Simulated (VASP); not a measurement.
# InSe monolayer and its bilayer

Aim: relax InSe monolayer, place its levels against the vacuum, then find how two sheets stack and bind.

Main program and level: VASP 6.6.1; PBE with D3(BJ); plane waves and PAW (In, Se), in the first sound run; inputs show where later runs differ.

## (1) The structure

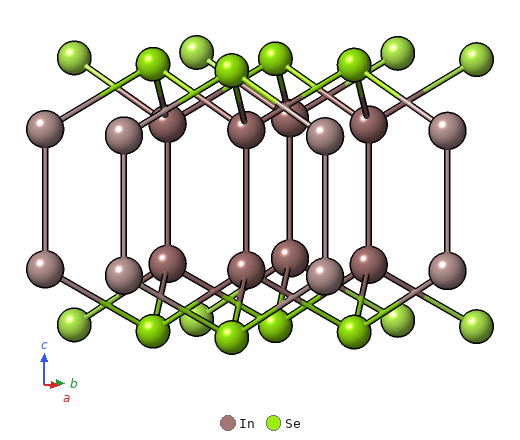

Start, viewed from the side, with the c axis up; indium brown, selenium green. 2×2×1 cells are drawn. Some periodic images of atoms are drawn too.

The cell holds 4 atoms: 2 In and 2 Se. Cell: a = 4.090 Å, b = 4.090 Å, c = 22.000 Å, α = 90.0°, β = 90.0°, γ = 120.0°. Vacuum lies along c.

## (2) Relaxing the monolayer

The sheet's cell relaxes in its plane with the atoms, while the vacuum is kept.

INCAR reads:

```
SYSTEM = InSe
PREC = Normal
ENCUT = 350
EDIFF = 1E-06
NELM = 120
ISMEAR = 0
SIGMA = 0.03
LREAL = .FALSE.
ALGO = Normal
GGA = PE
IVDW = 12
NBANDS = 15
LORBIT = 11
LWAVE = .FALSE.
LCHARG = .FALSE.
KPAR = 4
IBRION = 2
NSW = 50
ISIF = 3
EDIFFG = -0.015
POTIM = 0.4
IDIPOL = 3
LDIPOL = .TRUE.
DIPOL = 0.5 0.5 0.5
LATTICE_CONSTRAINTS = .TRUE. .TRUE. .FALSE.
```

POSCAR reads:

```
InSe
1.0
    4.0900000000      0.0000000000      0.0000000000
   -2.0450000000      3.5420439015      0.0000000000
    0.0000000000      0.0000000000     22.0000000000
In Se
2 2
Direct
    0.3333333333      0.6666666667      0.4356818182
    0.3333333333      0.6666666667      0.5643181818
    0.6666666667      0.3333333333      0.3775000000
    0.6666666667      0.3333333333      0.6225000000
```

KPOINTS reads:

```
Automatic mesh
0
Gamma
9 9 1
0 0 0
```

The projector-augmented-wave data sets are In and Se (PBE family, release 64).

Command:

```console
mpirun -np 4 vasp_std
```

What it wrote:

```text
[banner, memory and clock lines left out]
running    4 mpi-ranks, on    1 nodes
 distrk:  each k-point on    1 cores,    4 groups
 distr:  one band on    1 cores,    1 groups

 POSCAR found type information on POSCAR InSe
 POSCAR found :  2 types and       4 ions
 LDA part: xc-table for (Slater+PW92), standard interpolation
 POSCAR, INCAR and KPOINTS ok, starting setup
 FFT: planning ... GRIDC
 FFT: planning ... GRID_SOFT
 FFT: planning ... GRID
 WAVECAR not read
 entering main loop
       N       E                     dE             d eps       ncg     rms          rms(c)
DAV:   1     0.100587511195E+03    0.10059E+03   -0.43515E+03   360   0.605E+02
DAV:   2    -0.568056578943E+00   -0.10116E+03   -0.97099E+02   524   0.126E+02
DAV:   3    -0.143349344395E+02   -0.13767E+02   -0.13626E+02   479   0.541E+01
DAV:   4    -0.147171116346E+02   -0.38218E+00   -0.38144E+00   459   0.110E+01
DAV:   5    -0.147249627696E+02   -0.78511E-02   -0.78500E-02   508   0.144E+00    0.633E+00
DAV:   6    -0.142673932367E+02    0.45757E+00   -0.69489E-01   465   0.411E+00    0.385E+00
DAV:   7    -0.142179496276E+02    0.49444E-01   -0.34416E-01   416   0.255E+00    0.893E-01
DAV:   8    -0.142115244612E+02    0.64252E-02   -0.27506E-02   493   0.912E-01    0.354E-01
DAV:   9    -0.142118463632E+02   -0.32190E-03   -0.49673E-03   472   0.431E-01    0.104E-01
DAV:  10    -0.142119554238E+02   -0.10906E-03   -0.28511E-04   554   0.824E-02    0.643E-02
DAV:  11    -0.142120364798E+02   -0.81056E-04   -0.14158E-04   402   0.657E-02    0.331E-02
DAV:  12    -0.142120525097E+02   -0.16030E-04   -0.73461E-06   472   0.142E-02    0.107E-02
DAV:  13    -0.142121140018E+02   -0.61492E-04   -0.22322E-05   444   0.200E-02    0.550E-03
DAV:  14    -0.142121282893E+02   -0.14288E-04   -0.11636E-06   383   0.490E-03    0.740E-03
DAV:  15    -0.142121680271E+02   -0.39738E-04   -0.87789E-06   430   0.106E-02    0.354E-03
DAV:  16    -0.142121715719E+02   -0.35448E-05   -0.69041E-07   411   0.384E-03    0.207E-03
DAV:  17    -0.142121788290E+02   -0.72571E-05   -0.43940E-07   348   0.280E-03    0.830E-04
DAV:  18    -0.142121827003E+02   -0.38713E-05   -0.16387E-07   369   0.161E-03    0.486E-04
DAV:  19    -0.142121900789E+02   -0.73785E-05   -0.27554E-07   292   0.148E-03    0.503E-04
DAV:  20    -0.142121929857E+02   -0.29068E-05   -0.10416E-07   348   0.839E-04    0.424E-04
DAV:  21    -0.142121939682E+02   -0.98254E-06   -0.37630E-08   334   0.586E-04
   1 F= -.15067231E+02 E0= -.15067231E+02  d E =-.150672E+02
 curvature:   0.00 expect dE= 0.000E+00 dE for cont linesearch  0.000E+00
 trial: gam= 0.00000 g(F)=  0.193E-02 g(S)=  0.128E-01 ort = 0.000E+00 (trialstep = 0.100E+01)
 search vector abs. value=  0.148E-01
 bond charge predicted
       N       E                     dE             d eps       ncg     rms          rms(c)
DAV:   1    -0.142204961336E+02   -0.83031E-02   -0.34720E-01   388   0.304E+00    0.632E-01
DAV:   2    -0.142085361535E+02    0.11960E-01   -0.21140E-02   493   0.825E-01    0.250E-01
DAV:   3    -0.142065344973E+02    0.20017E-02   -0.99544E-03   402   0.456E-01    0.903E-02
DAV:   4    -0.142063067130E+02    0.22778E-03   -0.28690E-04   453   0.110E-01    0.650E-02
DAV:   5    -0.142062141193E+02    0.92594E-04   -0.27203E-04   444   0.832E-02    0.357E-02
DAV:   6    -0.142062174654E+02   -0.33460E-05   -0.28475E-05   486   0.250E-02    0.207E-02
DAV:   7    -0.142062176659E+02   -0.20049E-06   -0.58837E-06   458   0.134E-02
   2 F= -.15077153E+02 E0= -.15077153E+02  d E =-.992215E-02
[...]
3 F= -.15078318E+02 E0= -.15078318E+02  d E =-.110872E-01
[...]
4 F= -.15081449E+02 E0= -.15081449E+02  d E =-.313130E-02
 trial-energy change:   -0.003131  1 .order   -0.003142   -0.005362   -0.000923
 step:   1.3177(harm=  1.3134)  dis= 0.01351  next Energy=   -15.081547 (dE=-0.323E-02)
 bond charge predicted
       N       E                     dE             d eps       ncg     rms          rms(c)
DAV:   1    -0.141997822163E+02    0.54764E-03   -0.21953E-03   402   0.249E-01    0.273E-02
DAV:   2    -0.141997687672E+02    0.13449E-04   -0.12903E-04   458   0.597E-02    0.122E-02
DAV:   3    -0.141997601296E+02    0.86376E-05   -0.14469E-05   458   0.188E-02    0.584E-03
DAV:   4    -0.141997587463E+02    0.13832E-05   -0.24466E-06   436   0.809E-03    0.375E-03
DAV:   5    -0.141997590893E+02   -0.34292E-06   -0.53375E-07   341   0.352E-03
   5 F= -.15081540E+02 E0= -.15081540E+02  d E =-.322232E-02
 curvature:  -0.84 expect dE=-0.145E-04 dE for cont linesearch -0.198E-06
 trial: gam= 0.03538 g(F)=  0.178E-05 g(S)=  0.154E-04 ort =-0.386E-04 (trialstep = 0.113E+01)
 search vector abs. value=  0.224E-04
 reached required accuracy - stopping structural energy minimisation
```

Wall time 45 s (4 MPI ranks of AMD EPYC 7R43, shared host); peak memory 0.78 GiB; 2.8 min of CPU time.

The logs omit lines about the potential files and the build; timing stands in the text.

From OUTCAR (step 2):

```text
ion  position               nearest neighbor table
   1  0.333  0.667  0.436-   3 2.69   3 2.69   3 2.69   2 2.83
   2  0.333  0.667  0.564-   4 2.69   4 2.69   4 2.69   1 2.83
   3  0.667  0.333  0.377-   1 2.69   1 2.69   1 2.69
   4  0.667  0.333  0.623-   2 2.69   2 2.69   2 2.69

  LATTYP: Found a hexagonal cell.
 ALAT       =     4.0900000000
 C/A-ratio  =     5.3789731051

 Subroutine GETGRP returns: Found 12 space group operations
 (whereof 12 operations were pure point group operations)

The static configuration has the point symmetry D_3h.

 Found     12 irreducible k-points:

   k-points           NKPTS =     12   k-points in BZ     NKDIM =     12   number of bands    NBANDS=     15

   dimension x,y,z NGX =    20 NGY =   20 NGZ =  108
   dimension x,y,z NGXF=    40 NGYF=   40 NGZF=  216

   ENCUT  =  350.0 eV  25.72 Ry    5.07 a.u.   6.24  6.24 33.56*2*pi/ulx,y,z

   NELECT =      18.0000    total number of electrons

 k-points in reciprocal lattice and weights: Automatic mesh
   0.00000000  0.00000000  0.00000000       0.012
   0.11111111  0.00000000  0.00000000       0.074
   0.22222222  0.00000000  0.00000000       0.074
   0.33333333  0.00000000  0.00000000       0.074
   0.44444444  0.00000000  0.00000000       0.074
   0.11111111  0.11111111  0.00000000       0.074
   0.22222222  0.11111111  0.00000000       0.148
   0.33333333  0.11111111  0.00000000       0.148
   0.44444444  0.11111111  0.00000000       0.074
   0.22222222  0.22222222  0.00000000       0.074
   0.33333333  0.22222222  0.00000000       0.148
   0.33333333  0.33333333  0.00000000       0.025

 Edisp (eV)   -0.88112

 dipolmoment           0.000000      0.000000      0.000000 electrons x Angstroem

 average (electrostatic) potential at core
       1 -44.7515       2 -44.7515       3 -60.2460       4 -60.2460

 E-fermi :  -2.8006

 k-point     1 :       0.0000    0.0000    0.0000
  band No.  band energies     occupation
    ...
      5      -3.3728      2.00000
      6      -3.3728      2.00000
      7      -3.3003      2.00000
      8      -3.3003      2.00000
      9      -3.0024      2.00000
     10      -1.3034      0.00000
     11      -0.0825      0.00000
     12       2.1356      0.00000
     13       2.1356      0.00000
     14       2.6525      0.00000
    ...

 k-point     2 :       0.1111    0.0000    0.0000
  band No.  band energies     occupation
    ...
      5      -4.0257      2.00000
      6      -3.9121      2.00000
      7      -3.5188      2.00000
      8      -3.4295      2.00000
      9      -2.9406      2.00000
     10      -0.7421      0.00000
     11       0.5023      0.00000
     12       1.5193      0.00000
     13       2.2424      0.00000
     14       2.6911      0.00000
    ...

 k-point     3 :       0.2222    0.0000    0.0000
  band No.  band energies     occupation
    ...
      5      -5.0079      2.00000
      6      -4.5598      2.00000
      7      -3.8496      2.00000
      8      -3.7258      2.00000
      9      -2.9700      2.00000
     10      -0.1948      0.00000
     11       0.1903      0.00000
     12       1.8076      0.00000
     13       2.0831      0.00000
     14       2.3804      0.00000
    ...

 Edisp (eV)   -0.88178

  Total      -0.02827    -0.02827    -0.00503     0.00000     0.00000     0.00000
  in kB      -0.14583    -0.14583    -0.02596     0.00000     0.00000     0.00000
  external pressure =       -0.11 kB  Pullay stress =        0.00 kB

  energy-cutoff  :      350.00
  volume of cell :      310.62
      direct lattice vectors                 reciprocal lattice vectors
     4.037720448  0.000000000  0.000000000     0.247664496  0.142989163  0.000000000
    -2.018860224  3.496768481  0.000000000     0.000000000  0.285978327  0.000000000
     0.000000000  0.000000000 22.000000000     0.000000000  0.000000000  0.045454545

 POSITION                                       TOTAL-FORCE (eV/Angst)
 -----------------------------------------------------------------------------------
     -0.00000      2.33118      9.60709         0.000000     -0.000000     -0.004744
     -0.00000      2.33118     12.39291         0.000000     -0.000000      0.004744
      2.01886      1.16559      8.30227        -0.000000      0.000000      0.000734
      2.01886      1.16559     13.69773        -0.000000      0.000000     -0.000734
 -----------------------------------------------------------------------------------
    total drift:                                0.000002     -0.000001      0.000000

  FREE ENERGIE OF THE ION-ELECTRON SYSTEM (eV)
  ---------------------------------------------------
  free  energy   TOTEN  =       -15.0815401533 eV

  energy  without entropy=      -15.0815401533  energy(sigma->0) =      -15.08154015

 reached required accuracy - stopping structural energy minimisation

 vacuum level on the upper side and lower side of the slab         2.929         2.929

 total charge
# of ion       s       p       d       tot
------------------------------------------
    1        1.213   1.254   0.175   2.642
    2        1.213   1.254   0.175   2.642
    3        1.473   2.328   0.018   3.819
    4        1.473   2.328   0.018   3.819
--------------------------------------------------
tot          5.372   7.164   0.386  12.922

[... 3 further parts left out ...]
```

The gap is read on the k-mesh alone, so it is an upper bound where the band edges lie off the mesh. The data set In keeps the semicore shell frozen, which is cheaper and a little less accurate. The run keeps the 12 symmetry operations of its start, so it cannot find a distortion of lower symmetry.

Step by step:

```
step  energy less that of the first step (eV)  largest force (eV/Å)  pressure (GPa)  volume (Å³)
   1                                   0.0000                0.1547           -0.38       318.71
   2                                  -0.0099                0.1991           -0.10       313.72
   3                                  -0.0111                0.2207            0.02       311.54
   4                                  -0.0142                0.0355            0.00       310.78
   5                                  -0.0143                0.0047           -0.01       310.62
```

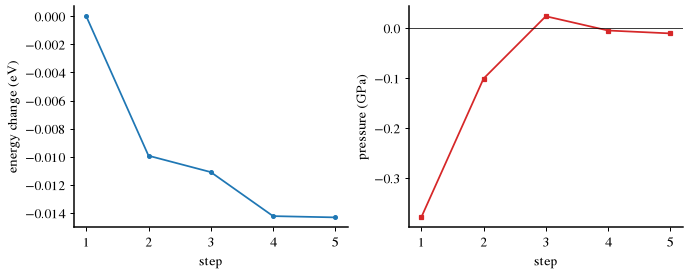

Energy and pressure along the relaxation.

```
cell as run  before  after  change
      a (Å)   4.090  4.038  -1.3 %
      b (Å)   4.090  4.038  -1.3 %
```

The atoms that moved most (Å, along periodic axes as changes of fractional coordinates times the final cell, across vacuum about the mean position):

```
atom     dx     dy      dz  length
 In1  0.000  0.000   0.022   0.022
 In2  0.000  0.000  -0.022   0.022
```

Final coordinates:

```xyz
4
Lattice="4.0377 0.0000 0.0000 -2.0189 3.4968 0.0000 0.0000 0.0000 22.0000" Properties=species:S:1:pos:R:3
In    0.0000    2.3312    9.6071
In    0.0000    2.3312   12.3929
Se    2.0189    1.1656    8.3023
Se    2.0189    1.1656   13.6977
```

This step gave:

| Property | Result |
| --- | --- |
| electronic cycles | 45 |
| electrons | 18 |
| free energy (TOTEN) | -15.08 eV |
| Fermi energy | -2.801 eV |
| metallic | no |
| dipole moment | 0, 0, 0 e·Å |
| gap on the k-mesh | 1.633 eV |
| least direct gap on the k-mesh | 1.699 eV |

The run ended after 5 ionic steps, 0.014 eV below its first step, once forces and stress met EDIFFG = -0.015.

## (3) A second relaxation

The plane waves were chosen for the start cell, so the relaxation is repeated from its end.

Changes to INCAR since step 2:

```diff
@@ -17,3 +17,3 @@
 IBRION = 2
-NSW = 50
+NSW = 30
 ISIF = 3
```

POSCAR reads:

```
InSe
1.0
    4.0377204480      0.0000000000      0.0000000000
   -2.0188602240      3.4967684814      0.0000000000
    0.0000000000      0.0000000000     22.0000000000
In Se
2 2
Direct
    0.3333333333      0.6666666667      0.4366860628
    0.3333333333      0.6666666667      0.5633139372
    0.6666666667      0.3333333333      0.3773759262
    0.6666666667      0.3333333333      0.6226240738
```

KPOINTS is that of step 2.

Command:

```console
mpirun -np 4 vasp_std
```

What it wrote:

```text
[... set-up lines as in an earlier step ...]
 entering main loop
       N       E                     dE             d eps       ncg     rms          rms(c)
DAV:   1     0.974795637640E+02    0.97480E+02   -0.44165E+03   360   0.607E+02
DAV:   2    -0.162986023137E+01   -0.99109E+02   -0.94125E+02   559   0.127E+02
DAV:   3    -0.143736338318E+02   -0.12744E+02   -0.12618E+02   451   0.531E+01
DAV:   4    -0.147054886241E+02   -0.33185E+00   -0.33103E+00   479   0.103E+01
DAV:   5    -0.147125622924E+02   -0.70737E-02   -0.70723E-02   480   0.139E+00    0.654E+00
DAV:   6    -0.142598182797E+02    0.45274E+00   -0.66635E-01   458   0.407E+00    0.398E+00
DAV:   7    -0.142057509448E+02    0.54067E-01   -0.34832E-01   437   0.259E+00    0.863E-01
DAV:   8    -0.141989068318E+02    0.68441E-02   -0.27607E-02   486   0.924E-01    0.361E-01
DAV:   9    -0.141991127629E+02   -0.20593E-03   -0.50900E-03   479   0.431E-01    0.103E-01
DAV:  10    -0.141991821640E+02   -0.69401E-04   -0.26867E-04   569   0.774E-02    0.688E-02
DAV:  11    -0.141992449232E+02   -0.62759E-04   -0.15626E-04   451   0.671E-02    0.364E-02
DAV:  12    -0.141992622996E+02   -0.17376E-04   -0.68214E-06   444   0.142E-02    0.992E-03
DAV:  13    -0.141993298860E+02   -0.67586E-04   -0.24804E-05   444   0.202E-02    0.558E-03
DAV:  14    -0.141993490756E+02   -0.19190E-04   -0.19515E-06   440   0.559E-03    0.783E-03
DAV:  15    -0.141993888718E+02   -0.39796E-04   -0.88208E-06   437   0.105E-02    0.280E-03
DAV:  16    -0.141993934689E+02   -0.45971E-05   -0.45224E-07   425   0.308E-03    0.194E-03
DAV:  17    -0.141994010947E+02   -0.76258E-05   -0.61727E-07   355   0.296E-03    0.786E-04
DAV:  18    -0.141994056521E+02   -0.45574E-05   -0.17055E-07   369   0.179E-03    0.652E-04
DAV:  19    -0.141994135923E+02   -0.79402E-05   -0.35854E-07   299   0.172E-03    0.469E-04
DAV:  20    -0.141994157914E+02   -0.21991E-05   -0.73998E-08   369   0.789E-04    0.414E-04
DAV:  21    -0.141994168600E+02   -0.10686E-05   -0.43884E-08   327   0.586E-04    0.175E-04
DAV:  22    -0.141994171144E+02   -0.25442E-06   -0.77584E-09   362   0.292E-04
   1 F= -.15081198E+02 E0= -.15081198E+02  d E =-.150812E+02
 curvature:   0.00 expect dE= 0.000E+00 dE for cont linesearch  0.000E+00
 trial: gam= 0.00000 g(F)=  0.195E-05 g(S)=  0.122E-04 ort = 0.000E+00 (trialstep = 0.100E+01)
 search vector abs. value=  0.142E-04
 reached required accuracy - stopping structural energy minimisation
```

Elapsed: 19 s, on 4 MPI ranks; peak memory 0.73 GiB.

From OUTCAR (step 3):

```text
  LATTYP: Found a hexagonal cell.
 ALAT       =     4.0377204480
 C/A-ratio  =     5.4486189134

The static configuration has the point symmetry D_3h.

 Found     12 irreducible k-points:

   dimension x,y,z NGX =    18 NGY =   18 NGZ =  108
   dimension x,y,z NGXF=    36 NGYF=   36 NGZF=  216

   ENCUT  =  350.0 eV  25.72 Ry    5.07 a.u.   6.16  6.16 33.56*2*pi/ulx,y,z

   NELECT =      18.0000    total number of electrons

 dipolmoment           0.000000      0.000000     -0.000000 electrons x Angstroem

 E-fermi :  -2.7994

 k-point     1 :       0.0000    0.0000    0.0000
  band No.  band energies     occupation
    ...
      5      -3.3717      2.00000
      6      -3.3717      2.00000
      7      -3.2993      2.00000
      8      -3.2993      2.00000
      9      -3.0015      2.00000
     10      -1.3024      0.00000
     11      -0.0815      0.00000
     12       2.1366      0.00000
     13       2.1366      0.00000
     14       2.6892      0.00000
    ...

 k-point     2 :       0.1111    0.0000    0.0000
  band No.  band energies     occupation
    ...
      5      -4.0246      2.00000
      6      -3.9111      2.00000
      7      -3.5177      2.00000
      8      -3.4284      2.00000
      9      -2.9397      2.00000
     10      -0.7411      0.00000
     11       0.5034      0.00000
     12       1.5204      0.00000
     13       2.2434      0.00000
     14       2.6986      0.00000
    ...

 Edisp (eV)   -0.88178

  Total      -0.02514    -0.02514    -0.00531     0.00000     0.00000     0.00000
  in kB      -0.12968    -0.12968    -0.02740     0.00000     0.00000     0.00000
  external pressure =       -0.10 kB  Pullay stress =        0.00 kB

 POSITION                                       TOTAL-FORCE (eV/Angst)
 -----------------------------------------------------------------------------------
     -0.00000      2.33118      9.60709         0.000000      0.000000     -0.004971
     -0.00000      2.33118     12.39291         0.000000      0.000000      0.004971
      2.01886      1.16559      8.30227        -0.000000      0.000000      0.000773
      2.01886      1.16559     13.69773        -0.000000     -0.000000     -0.000773
 -----------------------------------------------------------------------------------
    total drift:                                0.000003     -0.000002      0.000000

  FREE ENERGIE OF THE ION-ELECTRON SYSTEM (eV)
  ---------------------------------------------------
  free  energy   TOTEN  =       -15.0811981785 eV

  energy  without entropy=      -15.0811981785  energy(sigma->0) =      -15.08119818

 vacuum level on the upper side and lower side of the slab         3.029         3.029

 total charge
# of ion       s       p       d       tot
------------------------------------------
    1        1.213   1.254   0.175   2.642
    2        1.213   1.254   0.175   2.642
    3        1.473   2.328   0.018   3.819
    4        1.473   2.328   0.018   3.819
--------------------------------------------------
tot          5.372   7.164   0.386  12.921

[... 5 parts as in an earlier step ...]

[... 6 further parts left out ...]
```

CONTCAR:

```
InSe
   1.00000000000000
     4.0377204480000000    0.0000000000000000    0.0000000000000000
    -2.0188602240000000    3.4967684814000002    0.0000000000000000
     0.0000000000000000    0.0000000000000000   22.0000000000000000
  In              Se
     2     2
Direct
     0.3333333332999970    0.6666666667000030    0.4366860627999998
     0.3333333332999970    0.6666666667000030    0.5633139372000002
     0.6666666667000030    0.3333333332999970    0.3773759262000027
     0.6666666667000030    0.3333333332999970    0.6226240737999973
```

Little changed from the start: no atom moved by 0.005 Å and no cell edge by 0.1 %.

This step gave:

| Quantity | Value |
| --- | --- |
| electronic cycles | 22 |
| Fermi energy | -2.799 eV |

The start already met the threshold, so nothing moved.

(Continued in part 2 of 5.)

[Lines on the potential files, build, host, timing and source positions are cut from VASP's logs without a mark.]

[Logs are printed without paths, hosts, clocks, repeated set-up lines and the standing remarks that a program may print on its own settings, such as how far it seeks lower states.]

[Hosts, paths, dates, database ids (printed as entryN), source tags and the programs' standing remarks are cut or masked in the printed files.]

[Runs that stopped without an error message from VASP are left out.]

[In band tables of VASP the shares of atoms and orbitals are scaled to a sum of 1 inside the atoms' spheres.]
